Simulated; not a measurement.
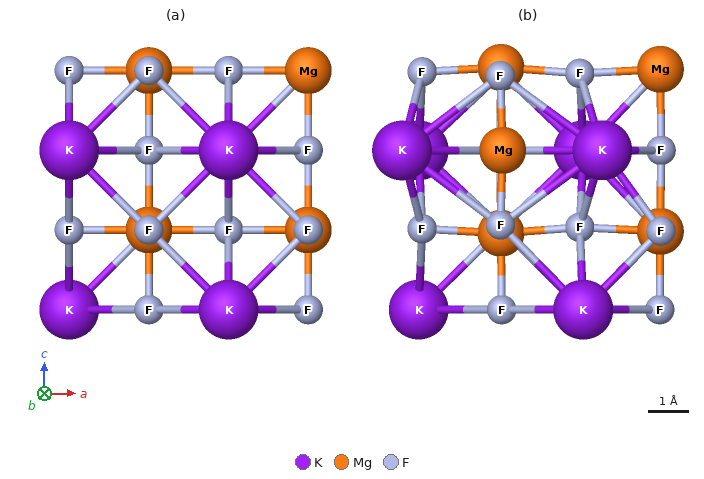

Left: perfect KMgF$_{3}$. Right: the same region with a pair of point defects, after relaxing the atoms in a supercell of 40 sites. Style: ball-and-stick. Shown: the atoms within 4.6 Å of one point, along the b axis.

Level of theory: DFT, PBEsol, PAW, plane waves. (plane-wave cutoff 420 eV; k-point mesh 1 × 1 × 1; mesh shifted by (0.25, 0.25, 0.25); no spin polarisation) Fermi-Dirac smearing of 0.01 eV. A uniform background neutralises the charged cell. The axes drawn are those of the host's conventional cell.

### What kind of defect was made?

A fluorine atom is replaced by magnesium and an extra fluorine atom is put between the host's atoms (an interstitial), the two sites 3.5 Å apart.

The charge state of the cell is +2.

### What does the relaxation do around it?

In the host the F atom has 2 Mg at 2.00 Å; the Mg atom ends with 4 F at 1.87 Å. The F atom starts at a place that has, in the undisturbed host, about 2 K at 1.99 to 2.00 Å, 4 F at 1.99 to 2.00 Å around it and ends with 2 Mg at 1.99 to 2.02 Å. Of the host's atoms, a fluorine atom moves furthest from its site, by 2.84 Å. The Mg atom itself moves about 2.00 Å from where it was put, the exact value depending on how a shift of the host is counted. The F atom itself moves about 2.06 Å from where it was put, the exact value depending on how a shift of the host is counted.

Limits of the set-up: the periodic images lie only 8.0 Å apart, so the values are limited by the cell's size; the cell is charged, on a uniform background, and energies carry no finite-size correction.

A run of the PBEsol relaxation behind this (41 atoms in its input) took 47 s of wall time on 8 threads of Intel Xeon 6975P-C. Launch command: `dft run in.yaml --threads 8 --pin off --max-ram 13300MiB --runs-dir r --events-out ev --progress --plain`. The machine was shared with other jobs. The program was a development build.
